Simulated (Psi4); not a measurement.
# SiCl2OF (SMILES [O][Si](F)(Cl)Cl): UHF/cc-pVDZ

What is the vertical ionisation energy of SiCl2OF at UHF/cc-pVDZ? 

The results are computed with Psi4 1.11.

3 further runs of the same task are left out: 1 that didn't finish, 2 set aside as unsound or not needed.

## Step 1: The molecule

The species is SiCl2OF (5 atoms), meant as a doublet with charge 0. As SMILES, `[O][Si](F)(Cl)Cl`. Geometry: relaxed at PBE0-D4/def2-TZVP.

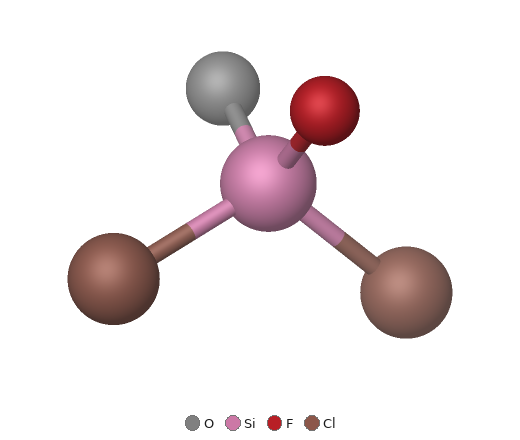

The structure, seen from a chosen angle (oxygen grey, silicon pink, fluorine red, chlorine brown).

## Step 2: Energy and gradient at UHF/cc-pVDZ

calc.dat

```
memory 2200 mb

molecule {
  0 2
  O      1.205200    -1.120900     0.351000
  Si     0.002000    -0.037300     0.071900
  F     -0.944500     0.175500     1.311100
  Cl    -1.088600    -0.815800    -1.428500
  Cl     0.875700     1.725000    -0.347000
  symmetry c1
}

set {
  reference     uhf
  puream        true
  e_convergence 1e-09
  d_convergence 1e-08
  scf_type      pk
  maxiter       100
}

energy_value, wavefunction = gradient('hf/cc-pVDZ', return_wfn=True)
```

Launch:

```bash
psi4 calc.dat calc.out -n 1
```

calc.out:

```text
[...]
  Running in c1 symmetry.
[...]
  Nuclear repulsion =  367.622626733640175
[...]
  Multiplicity = 2
[...]
  Nalpha       = 33
  Nbeta        = 32
[...]
    Number of basis functions: 82
[...]
   @UHF iter   1: -1382.03900024578456   -4.04153e-01   7.84035e-03 ADIIS/DIIS
[...]
   @UHF iter  24: -1382.39467289783488   -3.63798e-12   7.87742e-09 DIIS
[...]
   @S^2 Observed:                7.551796569E-01
[...]
    Orbital Energies [Eh]
    ---------------------
    Alpha Occupied:
       1A   -104.866420     2A   -104.866124     3A    -68.961313
       4A    -26.336306     5A    -20.670473     6A    -10.596000
       7A    -10.595700     8A     -8.063308     9A     -8.063060
      10A     -8.060496    11A     -8.060224    12A     -8.060173
      13A     -8.059865    14A     -6.297289    15A     -4.405346
      16A     -4.404837    17A     -4.404531    18A     -1.642471
      19A     -1.422817    20A     -1.157530    21A     -1.134210
      22A     -0.802019    23A     -0.725378    24A     -0.716466
      25A     -0.699759    26A     -0.696319    27A     -0.618777
      28A     -0.597485    29A     -0.570510    30A     -0.527671
      31A     -0.512518    32A     -0.503835    33A     -0.493243
[...]
  @UHF Final Energy: -1382.39467289783488
   => Energetics <=
    Nuclear Repulsion Energy =            367.6226267336401747
    One-Electron Energy =               -2645.8427708160552356
    Two-Electron Energy =                 895.8254711845802376
    Total Energy =                      -1382.3946728978348801
  UHF NO Occupations:
  HONO-2 :   31  A 1.9994681
  HONO-1 :   32  A 1.9986074
[...]
 Multipole Moments:
 ------------------------------------------------------------------------------------
     Multipole            Electronic (a.u.)      Nuclear  (a.u.)        Total (a.u.)
 ------------------------------------------------------------------------------------
 L = 1.  Multiply by 2.5417464519 to convert [e a0] to [Debye]
 Dipole X            :         -0.9915330            0.9665357           -0.0249973
 Dipole Y            :          0.7969702           -0.6700826            0.1268877
 Dipole Z            :          0.0248620           -0.2191697           -0.1943077
 Magnitude           :                                                    0.2334113
[...]
  -Total Gradient:
     Atom            X                  Y                   Z
    ------   -----------------  -----------------  -----------------
       1       -0.017234411643     0.015919751732    -0.006867234456
       2       -0.000999686531    -0.006709930403     0.019067645916
       3        0.015366112626    -0.002765330924    -0.021836528953
       4        0.006404141027     0.002756066129     0.007494072306
       5       -0.003536155481    -0.009200556527     0.002142045199
[...]
```

Wall time 66 s (1 thread of AMD EPYC 7R43 (Zen 3), shared host); peak memory 0.36 GiB.

## Step 3: The singlet cation: the energy at HF/cc-pVDZ

cl2fosi_ase.py

```python
import numpy as np
from ase.calculators.psi4 import Psi4
from ase import Atoms

a = Atoms(['O', 'Si', 'F', 'Cl', 'Cl'], positions=[
    [1.205200, -1.120900, 0.351000],
    [0.002000, -0.037300, 0.071900],
    [-0.944500, 0.175500, 1.311100],
    [-1.088600, -0.815800, -1.428500],
    [0.875700, 1.725000, -0.347000],
])
calc = Psi4(atoms=a, method='scf', basis='cc-pVDZ', memory='2200MB', num_threads=1, charge=1, multiplicity=1, label='psi4-calc', reference='rhf')
calc.psi4.set_options({'puream': True, 'e_convergence': 1e-09, 'd_convergence': 1e-08, 'scf_type': 'pk'})
a.calc = calc

print(f'energy: {a.get_potential_energy():.6f} eV')
```

Launch:

```bash
python cl2fosi_ase.py
```

psi4-calc.dat:

```text
[...]
  Running in c1 symmetry.
[...]
  Nuclear repulsion =  367.622626733640175
[...]
  Multiplicity = 1
[...]
  Nalpha       = 32
  Nbeta        = 32
[...]
    Number of basis functions: 82
[...]
   @RHF iter   1: -1381.50697647137986    1.27871e-01   7.97219e-03 ADIIS/DIIS
[...]
   @RHF iter  25: -1381.85293729615410   -1.18234e-11   5.84908e-09 DIIS
[...]
    Orbital Energies [Eh]
    ---------------------
    Doubly Occupied:
       1A   -105.109987     2A   -105.100986     3A    -69.204293
       4A    -26.538460     5A    -21.111196     6A    -10.836335
       7A    -10.827618     8A     -8.303078     9A     -8.300417
      10A     -8.299642    11A     -8.294401    12A     -8.291699
      13A     -8.291020    14A     -6.541414    15A     -4.650600
      16A     -4.648232    17A     -4.647908    18A     -1.841431
      19A     -1.722767    20A     -1.377908    21A     -1.352106
      22A     -1.073669    23A     -0.997310    24A     -0.968211
      25A     -0.912912    26A     -0.895648    27A     -0.844825
      28A     -0.799537    29A     -0.740043    30A     -0.723974
      31A     -0.718838    32A     -0.707891
[...]
  @RHF Final Energy: -1381.85293729615410
   => Energetics <=
    Nuclear Repulsion Energy =            367.6226267336401747
    One-Electron Energy =               -2629.6024218580600973
    Two-Electron Energy =                 880.1268578282661110
    Total Energy =                      -1381.8529372961538684
[...]
 Multipole Moments:
 ------------------------------------------------------------------------------------
     Multipole            Electronic (a.u.)      Nuclear  (a.u.)        Total (a.u.)
 ------------------------------------------------------------------------------------
 L = 1.  Multiply by 2.5417464519 to convert [e a0] to [Debye]
 Dipole X            :         -0.0393986            0.9665357            0.9271372
 Dipole Y            :         -0.0693189           -0.6700826           -0.7394015
 Dipole Z            :          0.0590936           -0.2191697           -0.1600761
 Magnitude           :                                                    1.1966295
[...]
```

On the terminal:

```text
energy: -37602.133706 eV
```

Run time: 19 s. Hardware: 1 thread of AMD EPYC 7R43 (Zen 3), shared host; peak memory 0.38 GiB.

## Step 4: Outcome

At UHF/cc-pVDZ:

| quantity | value |
| --- | --- |
| doublet SiCl2OF: total energy | -1382.39467 Eh |
| doublet SiCl2OF: dipole moment | 0.59 D |
| doublet SiCl2OF: HOMO energy (highest over α and β) | -13.42 eV |
| doublet SiCl2OF: LUMO energy (lowest over α and β) | 0.59 eV |
| doublet SiCl2OF: ⟨S²⟩ | 0.755 |
| doublet SiCl2OF: largest force on an atom | 1.380 eV/Å |
| singlet cation: total energy | -1381.85294 Eh |
| singlet cation: HOMO energy | -19.26 eV |
| singlet cation: LUMO energy | -11.80 eV |
| singlet cation: HOMO–LUMO gap | 7.46 eV |
| vertical ionisation energy (to the singlet cation) | 14.741 eV |

In words: The vertical ionisation energy comes to 14.74 eV (340 kcal/mol). The largest force (doublet SiCl2OF) is 1.38 eV/Å: the shape isn't a stationary point for this species at this level. Only the singlet of the ionised species was computed; a triplet could lie lower.
